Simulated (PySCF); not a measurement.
## Electronic structure of C₄H₁₁NOSi (SMILES [H]/N=C\[SiH2]OC(C)C) in real space

```yaml
atoms:
  - { symbol: C, position_ang: [-2.0469, 1.2047, -0.4341] }
  - { symbol: C, position_ang: [-1.1947, -0.0605, -0.4444] }
  - { symbol: C, position_ang: [-1.7151, -1.0920, 0.5497] }
  - { symbol: O, position_ang: [0.1253, 0.3100, -0.1397] }
  - { symbol: Si, position_ang: [1.4851, -0.5512, -0.1028] }
  - { symbol: C, position_ang: [2.7663, 0.8003, 0.2564] }
  - { symbol: N, position_ang: [4.0051, 0.6481, 0.4142] }
  - { symbol: H, position_ang: [-1.6310, 1.9356, -1.1226] }
  - { symbol: H, position_ang: [-2.0541, 1.6347, 0.5645] }
  - { symbol: H, position_ang: [-3.0662, 0.9759, -0.7322] }
  - { symbol: H, position_ang: [-1.2035, -0.4998, -1.4530] }
  - { symbol: H, position_ang: [-2.7549, -1.3250, 0.3378] }
  - { symbol: H, position_ang: [-1.1277, -2.0043, 0.4847] }
  - { symbol: H, position_ang: [-1.6364, -0.6977, 1.5599] }
  - { symbol: H, position_ang: [1.5173, -1.5706, 0.9540] }
  - { symbol: H, position_ang: [1.7695, -1.2163, -1.3810] }
  - { symbol: H, position_ang: [2.4260, 1.8319, 0.3406] }
  - { symbol: H, position_ang: [4.3273, -0.3174, 0.3363] }
```

Geometry: GFN2-xTB.

Computed with PBE0/pcSseg-1, SCF density, gas phase, non-relativistic in PySCF.

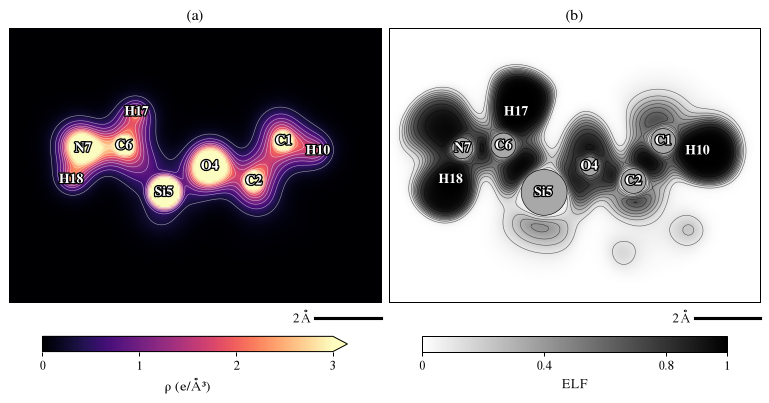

Figure 1. (a) electron density; (b) electron localisation function on the plane of atoms Si5, C6 and H17. Grey discs cover the atomic cores in the ELF map.

What do the fields say about this system?

The section cuts through C, O, Si, N and H sites. C–N (1.26 Å): ρ at the midpoint is about 2.8 e/Å³; the ELF peaks at about 0.90 between the atoms (a multiple bond). C–O (1.40 Å): ρ is about 2 e/Å³ halfway, with its minimum of 1.7 e/Å³ about 0.5 Å from C; the ELF peaks at about 0.90 between the atoms, as expected for a polar covalent bond. C–C (1.53 Å): the density is about 1.7 e/Å³ at the midpoint; the ELF peaks at about 0.95 between the atoms: a covalent bond. Si–O (1.61 Å): ρ is about 1.2 e/Å³ halfway; the ELF peaks at about 0.85 between the atoms: a short, strongly polar bond. C–Si (1.90 Å): the density is about 0.95 e/Å³ at the midpoint; the ELF peaks at about 1 between the atoms (localised, covalent bonding). The ELF also peaks beside O4 and N7, away from the bonds: lone-pair regions.

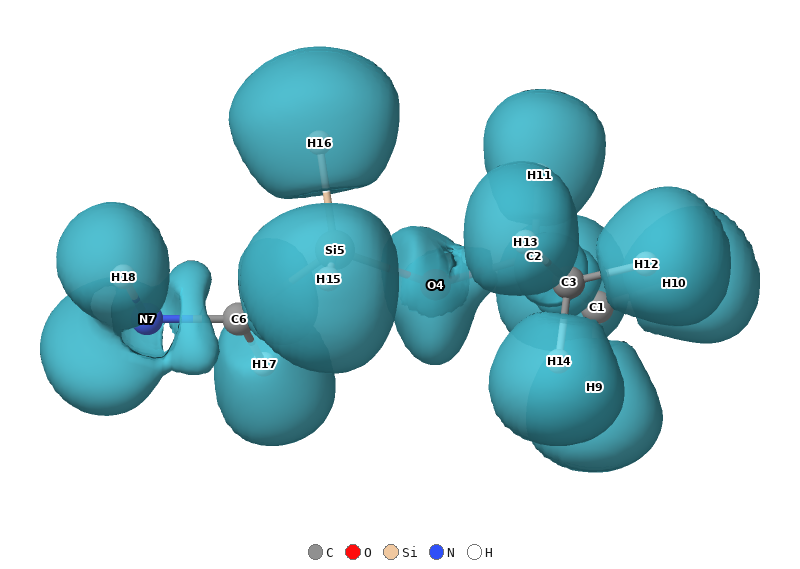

Figure 2. Isosurface of the ELF at 0.75 (cyan), seen from one side. Only the valence region is drawn (cores and ρ < 0.01 e/Å³ removed).

Identify the bonds, lone pairs and shells in this picture.

The surface consists of two regions between bonded C–C atoms (shared pairs), one region between bonded C–Si atoms (shared pairs), ten regions around hydrogen nuclei, one region on O in which the atom's valence shell and bonds are merged and one joined region spread over several atoms (H, N), in which their bonds and any lone pairs are merged.

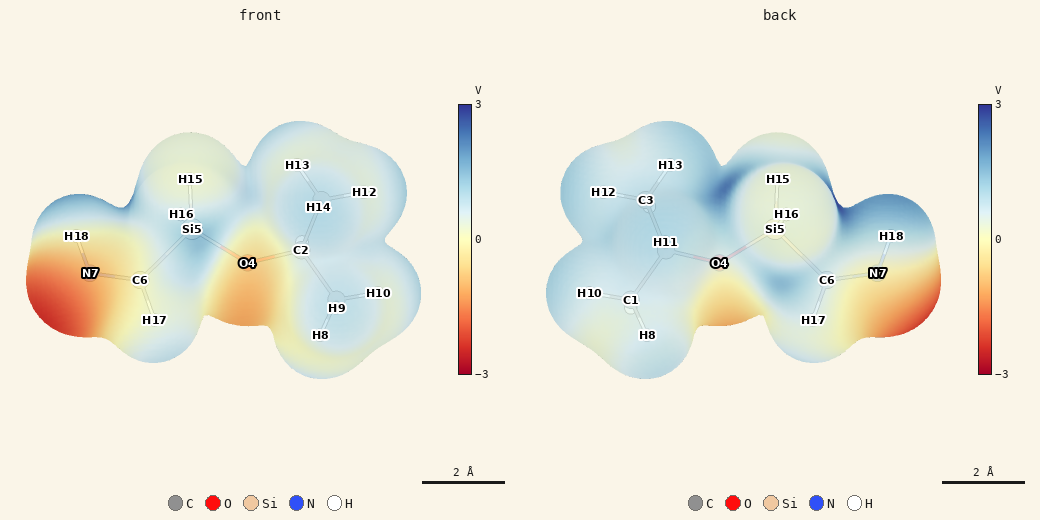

Figure 3. The molecular electrostatic potential painted on the density surface at 0.004 e/bohr³, seen from the front and from behind; the colour scale runs from red (negative) to blue (positive).

Where is the surface potential most negative and most positive?

The most negative region (about −2.4 V) lies over N7, the most positive (about +2.4 V) over Si5. N7 is a likely acceptor of a hydrogen bond.

How polar is the molecule by this calculation?

Its dipole moment is 3.30 D.

The PBE0/pcSseg-1 NMR shielding run behind this (18 atoms in its input) took 35 s (wall time) on one thread of Arm Neoverse V2, with a peak memory of 0.81 GiB. The host was shared with other jobs.
